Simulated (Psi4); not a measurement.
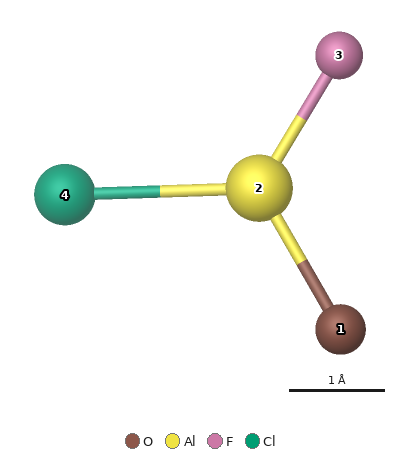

**Figure 1.** The input geometry (ball-and-stick view, seen on its broad side; atoms are numbered from 1 in the order of the input). Sticks mark near contacts. Bond lengths as drawn: Al–Cl 2.06 Å, Al–F 1.63 Å and Al–O 1.72 Å.

**Run report: AlClOF, property calculation (part 1 of 2)**

System: AlClOF, multiplicity 2, SMILES [O][Al]([F])[Cl].
Method: OMP2/6-311G, UHF (Psi4 1.11).

The geometry comes from this level: PBE0-D4/def2-TZVP.

What the program printed:
```
=> Loading Basis Set <=

    Name: 6-311G
    Role: ORBITAL
    Keyword: BASIS

         ---------------------------------------------------------
                                   SCF
                              UHF Reference
                        1 Threads,   1525 MiB Core
         ---------------------------------------------------------

  ==> Geometry <==

    Molecular point group: c1
    Full point group: C1

    Geometry (in Bohr), charge = 0, multiplicity = 2:

       Center              X                  Y                   Z               Mass
    ------------   -----------------  -----------------  -----------------  -----------------
         O            1.877064960000     1.118150950000     2.446817390000    15.994914619570
         AL           0.116974050000    -0.179901930000     0.031558430000    26.981538530000
         F            0.525532840000    -3.158110300000    -0.659325440000    18.998403162730
         CL          -2.414503070000     2.105910790000    -1.857411810000    34.968852682000

  Running in c1 symmetry.

  Rotational constants: A =      0.23162  B =      0.10099  C =      0.07033 [cm^-1]
  Rotational constants: A =   6943.66362  B =   3027.70367  C =   2108.51491 [MHz]
  Nuclear repulsion =  186.705653578560344

  Charge       = 0
  Multiplicity = 2
  Electrons    = 47
  Nalpha       = 24
  Nbeta        = 23

  ==> Algorithm <==

  SCF Algorithm Type is PK.
  DIIS enabled.
  MOM disabled.
  Fractional occupation disabled.
  Guess Type is SAD.
  Energy threshold   = 1.00e-08
  Density threshold  = 1.00e-08
  Integral threshold = 1.00e-12

  ==> Primary Basis <==

  Basis Set: 6-311G
    Blend: 6-311G
    Number of shells: 36
    Number of basis functions: 68
    Number of Cartesian functions: 68
    Spherical Harmonics?: true
    Max angular momentum: 1

  ==> Integral Setup <==

  Using in-core PK algorithm.
   Calculation information:
      Number of atoms:                   4
      Number of AO shells:              36
      Number of primitives:             77
      Number of atomic orbitals:        68
      Number of basis functions:        68

      Integral cutoff                 1.00e-12
      Number of threads:                 1

  Performing in-core PK
  Using 5506062 doubles for integral storage.
  We computed 147483 shell quartets total.
  Whereas there are 222111 unique shell quartets.

  ==> DiskJK: Disk-Based J/K Matrices <==

    J tasked:                  Yes
    K tasked:                  Yes
    wK tasked:                  No
    Memory [MiB]:             1144
    Schwarz Cutoff:          1E-12

  Minimum eigenvalue in the overlap matrix is 2.4582212662E-02.
  Reciprocal condition number of the overlap matrix is 6.5504973523E-03.
    Using symmetric orthogonalization.

  ==> Pre-Iterations <==

  SCF Guess: Superposition of Atomic Densities via on-the-fly atomic UHF (no occupation information).

   -------------------------
    Irrep   Nso     Nmo
   -------------------------
     A         68      68
   -------------------------
    Total      68      68
   -------------------------

  ==> Iterations <==

                        Total Energy        Delta E     RMS |[F,P]|

   @UHF iter SAD:  -874.48256010409011   -8.74483e+02   0.00000e+00
   @UHF iter   1:  -875.37203694619780   -8.89477e-01   1.15671e-02 ADIIS/DIIS
   @UHF iter   2:  -875.21016130204157    1.61876e-01   1.63465e-02 ADIIS/DIIS
   @UHF iter   3:  -875.76755577608458   -5.57394e-01   2.99629e-03 ADIIS/DIIS
   @UHF iter   4:  -875.81400141912729   -4.64456e-02   1.67246e-03 ADIIS/DIIS
   @UHF iter   5:  -875.82917218164653   -1.51708e-02   6.09281e-04 ADIIS/DIIS
   @UHF iter   6:  -875.83248287090464   -3.31069e-03   2.33781e-04 ADIIS/DIIS
   @UHF iter   7:  -875.83300511955520   -5.22249e-04   1.51965e-04 ADIIS/DIIS
   @UHF iter   8:  -875.83334609962378   -3.40980e-04   1.19199e-04 ADIIS/DIIS
   @UHF iter   9:  -875.83367764934360   -3.31550e-04   9.03194e-05 DIIS
   @UHF iter  10:  -875.83403489353680   -3.57244e-04   6.19000e-05 DIIS
   @UHF iter  11:  -875.83422189686905   -1.87003e-04   3.65503e-05 DIIS
   @UHF iter  12:  -875.83427147610030   -4.95792e-05   1.38138e-05 DIIS
   @UHF iter  13:  -875.83427639820843   -4.92211e-06   7.81634e-06 DIIS
   @UHF iter  14:  -875.83427685973788   -4.61529e-07   1.54633e-06 DIIS
   @UHF iter  15:  -875.83427688302856   -2.32907e-08   5.51457e-07 DIIS
   @UHF iter  16:  -875.83427688601375   -2.98519e-09   1.82428e-07 DIIS
   @UHF iter  17:  -875.83427688624363   -2.29875e-10   5.94433e-08 DIIS
   @UHF iter  18:  -875.83427688627444   -3.08091e-11   2.32398e-08 DIIS
   @UHF iter  19:  -875.83427688628035   -5.91172e-12   7.06019e-09 DIIS
  Energy and wave function converged.

  ==> Post-Iterations <==

   @Spin Contamination Metric:   5.450986134E-03
   @S^2 Expected:                7.500000000E-01
   @S^2 Observed:                7.554509861E-01
   @S   Expected:                5.000000000E-01
   @S   Observed:                5.000000000E-01

    Orbital Energies [Eh]
    ---------------------

    Alpha Occupied:

       1A   -104.864431     2A    -58.621272     3A    -26.287980
       4A    -20.638209     5A    -10.592431     6A     -8.060457
       7A     -8.057209     8A     -8.057157     9A     -5.034482
      10A     -3.351980    11A     -3.350343    12A     -3.348915
      13A     -1.587790    14A     -1.375694    15A     -1.132474
      16A     -0.712676    17A     -0.676758    18A     -0.664261
      19A     -0.659231    20A     -0.620317    21A     -0.581486
      22A     -0.555937    23A     -0.507501    24A     -0.505680

    Alpha Virtual:

      25A      0.046723    26A      0.053493    27A      0.115830
      28A      0.120614    29A      0.155665    30A      0.273810
      31A      0.284111    32A      0.332998    33A      0.410101
      34A      0.435226    35A      0.450559    36A      0.758473
      37A      0.776045    38A      0.823288    39A      0.956197
      40A      0.991464    41A      1.071223    42A      1.108210
      43A      1.258033    44A      1.290593    45A      1.355662
      46A      1.492760    47A      1.756540    48A      2.454580
      49A      2.477616    50A      2.488944    51A      4.439776
      52A      5.247994    53A      5.279292    54A      5.355155
      55A      6.683193    56A      6.736690    57A      6.762634
      58A      8.510093    59A      8.608031    60A      8.663258
      61A     10.221893    62A     26.269399    63A     26.310188
      64A     26.419365    65A     51.361770    66A     68.650271
      67A    122.565783    68A    219.050137

    Beta Occupied:

       1A   -104.864335     2A    -58.621871     3A    -26.287872
       4A    -20.599182     5A    -10.592328     6A     -8.060237
       7A     -8.057182     8A     -8.056875     9A     -5.035450
      10A     -3.352235    11A     -3.351647    12A     -3.349702
      13A     -1.587410    14A     -1.210547    15A     -1.130849
      16A     -0.709092    17A     -0.665707    18A     -0.664250
      19A     -0.592141    20A     -0.538317    21A     -0.529521
      22A     -0.503861    23A     -0.502399

    Beta Virtual:

      24A      0.033353    25A      0.051114    26A      0.055564
      27A      0.121149    28A      0.146255    29A      0.154552
      30A      0.277182    31A      0.303817    32A      0.351959
      33A      0.423900    34A      0.435340    35A      0.452233
      36A      0.756810    37A      0.778951    38A      0.824659
      39A      1.005928    40A      1.015070    41A      1.122036
      42A      1.177131    43A      1.259056    44A      1.311488
      45A      1.357828    46A      1.519773    47A      1.760386
      48A      2.454627    49A      2.477984    50A      2.489697
      51A      4.438726    52A      5.307331    53A      5.378919
      54A      5.382479    55A      6.683149    56A      6.736924
      57A      6.762980    58A      8.509512    59A      8.607700
      60A      8.662962    61A     10.222069    62A     26.269438
      63A     26.310319    64A     26.419509    65A     51.384173
      66A     68.650329    67A    122.565230    68A    219.050189

    Final Occupation by Irrep:
              A
    DOCC [    23 ]
    SOCC [     1 ]
    NA   [    24 ]
    NB   [    23 ]

  @UHF Final Energy:  -875.83427688628035

   => Energetics <=

    Nuclear Repulsion Energy =            186.7056535785603444
    One-Electron Energy =               -1586.3721775338490261
    Two-Electron Energy =                 523.8322470690084174
    Total Energy =                       -875.8342768862803496

  UHF NO Occupations:
  HONO-2 :   22  A 1.9988404
  HONO-1 :   23  A 1.9988306
  HONO-0 :   24  A 1.0000000
  LUNO+0 :   25  A 0.0011694
  LUNO+1 :   26  A 0.0011596
  LUNO+2 :   27  A 0.0003490
  LUNO+3 :   28  A 0.0000478

Computation Completed

Properties will be evaluated at   0.000000,   0.000000,   0.000000 [a0]

Properties computed using the SCF density matrix

 Multipole Moments:

 ------------------------------------------------------------------------------------
     Multipole            Electronic (a.u.)      Nuclear  (a.u.)        Total (a.u.)
 ------------------------------------------------------------------------------------

 L = 1.  Multiply by 2.5417464519 to convert [e a0] to [Debye]
 Dipole X            :         19.7418982          -19.7795743           -0.0376761
 Dipole Y            :        -14.0269024           13.9839732           -0.0429292
 Dipole Z            :         17.4676280          -17.5251310           -0.0575030
 Magnitude           :                                                    0.0810494

 ------------------------------------------------------------------------------------

	total time  =          1 seconds =       0.02 minutes
 MINTS: Wrapper to libmints.

   Calculation information:
      Number of threads:                 1
      Number of atoms:                   4
      Number of AO shells:              36
      Number of SO shells:              36
      Number of primitives:             77
      Number of atomic orbitals:        68
      Number of basis functions:        68

      Number of irreps:                  1
      Integral cutoff                 1.00e-12
      Number of functions per irrep: [  68 ]

 OEINTS: Overlap, kinetic, potential, dipole, and quadrupole integrals
         stored in file 35.

      Computing two-electron integrals...done
      Computed 1901613 non-zero two-electron integrals.
        Stored in file 33.

  Module OCC Options:
  ----------------------------------------------------------------------------
  ACTIVE                        => (empty)
  BASIS_RELATIVISTIC            => (empty)
  BENCH                         => (empty)
  CACHELEVEL                    => (empty)
  CCL_ENERGY                    => (empty)
  CC_MAXITER                    => (empty)
  CC_TYPE                       => (empty)
  CEPA_OS_SCALE                 => (empty)
  CEPA_SOS_SCALE                => (empty)
  CEPA_SS_SCALE                 => (empty)
  CEPA_TYPE                     => (empty)
  CI_TYPE                       => (empty)
  CUBEPROP_BASIS_FUNCTIONS      => (empty)
  CUBEPROP_FILEPATH             => (empty)
  CUBEPROP_ISOCONTOUR_THRESHOLD => (empty)
  CUBEPROP_ORBITALS             => (empty)
  CUBEPROP_TASKS                => (empty)
  CUBIC_BASIS_TOLERANCE         => (empty)
  CUBIC_BLOCK_MAX_POINTS        => (empty)
  CUBIC_GRID_OVERAGE            => (empty)
  CUBIC_GRID_SPACING            => (empty)
  CUTOFF                        => (empty)
  DDX                           => (empty)
  DEBUG                         => (empty)
  DERTYPE                       => (empty)
  DF_BASIS_CC                   => (empty)
  DIE_IF_NOT_CONVERGED          => (empty)
  DIIS_MAX_VECS                 => (empty)
  DIIS_MIN_VECS                 => (empty)
  DKH_ORDER                     => (empty)
  DOCC                          => (empty)
  DO_DIIS                       => (empty)
  DO_LEVEL_SHIFT                => (empty)
  DO_SCS                        => (empty)
  DO_SOS                        => (empty)
  E3_SCALE                      => (empty)
  EA_POLES                      => (empty)
  EKT_EA                        => (empty)
  EKT_IP                        => (empty)
  EP_EA_POLES                   => (empty)
  EP_IP_POLES                   => (empty)
  EP_MAXITER                    => (empty)
  EXTERNAL_POTENTIAL_SYMMETRY   => (empty)
  E_CONVERGENCE                 => 1e-06           !
  FREEZE_CORE                   => (empty)
  FREEZE_CORE_POLICY            => (empty)
  FROZEN_DOCC                   => (empty)
  FROZEN_UOCC                   => (empty)
  INTEGRAL_PACKAGE              => (empty)
  IP_POLES                      => (empty)
  LEVEL_SHIFT                   => (empty)
  LITERAL_CFOUR                 => (empty)
  LS_THC_BASIS_TOLERANCE        => (empty)
  LS_THC_DF                     => (empty)
  LS_THC_PRUNING_SCHEME         => (empty)
  LS_THC_RADIAL_POINTS          => (empty)
  LS_THC_SPHERICAL_POINTS       => (empty)
  LS_THC_S_EPSILON              => (empty)
  LS_THC_WEIGHTS_TOLERANCE      => (empty)
  MAT_NUM_COLUMN_PRINT          => (empty)
  MAX_MOGRAD_CONVERGENCE        => (empty)
  MAX_RADIAL_MOMENT             => (empty)
  MBIS_D_CONVERGENCE            => (empty)
  MBIS_MAXITER                  => (empty)
  MBIS_PRUNING_SCHEME           => (empty)
  MBIS_RADIAL_POINTS            => (empty)
  MBIS_SPHERICAL_POINTS         => (empty)
  MOGRAD_DAMPING                => (empty)
  MOLDEN_WITH_VIRTUAL           => (empty)
  MO_MAXITER                    => (empty)
  MO_READ                       => (empty)
  MO_STEP_MAX                   => (empty)
  MO_WRITE                      => (empty)
  MP2_OS_SCALE                  => (empty)
  MP2_SOS_SCALE                 => (empty)
  MP2_SOS_SCALE2                => (empty)
  MP2_SS_SCALE                  => (empty)
  MP2_TYPE                      => CONV            !
  MP_TYPE                       => (empty)
  NAT_ORBS                      => (empty)
  NUM_FROZEN_DOCC               => (empty)
  NUM_FROZEN_UOCC               => (empty)
  NUM_GPUS                      => (empty)
  OCC_ORBS_PRINT                => (empty)
  OEPROP                        => (empty)
  OPT_METHOD                    => (empty)
  ORBITAL_OPTIMIZER_PACKAGE     => (empty)
  ORB_OPT                       => TRUE            !
  ORB_RESP_SOLVER               => (empty)
  ORTH_TYPE                     => (empty)
  OS_SCALE                      => (empty)
  PARENT_SYMMETRY               => (empty)
  PCG_BETA_TYPE                 => (empty)
  PCG_CONVERGENCE               => (empty)
```

Run time: the Psi4 run behind this (4 atoms in its input) took 50 s of wall time on one thread of Intel Xeon 6975P-C (Granite Rapids). The host was shared, so the time is rough.
